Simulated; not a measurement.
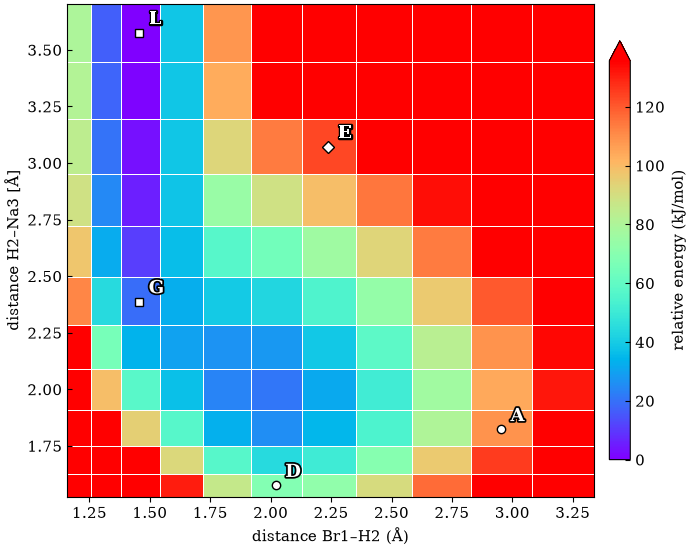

The system Br + HNa, spin multiplicity 2. 
- First axis: distance Br1–H2. Second axis: distance H2–Na3.
- Nothing is relaxed (the angle Br1–H2–Na3 is fixed at 90 degrees).
- The scan uses an 11 × 11 grid.
- Points are written as (first, second).
- Energies are in kJ/mol, from the lowest grid point.
- Energies and slopes of some neighbouring points disagree (a jump in structure or state, or too coarse a mesh).
- Level of theory: UHF-MP2, frozen core/def2-TZVPD.

Drawn: one coloured cell a grid point, one colour for all values above the top of the scale, lettered points.

Is A the lowest point of the computed grid?

Answer. No. A lies 109 kJ/mol above the lowest grid point, which is at (1.455 Å, 3.576 Å).

Rank the lettered points by energy, lowest first.

Answer. L (0 kJ/mol), G (19 kJ/mol), D (68 kJ/mol), A (109 kJ/mol), E (123 kJ/mol).

Time and hardware: the MP2/def2-TZVPD run behind this (3 atoms in its input) took 14 min of wall time on one thread of Arm Neoverse V2. The host was shared, so the time is rough. The program was a development build.
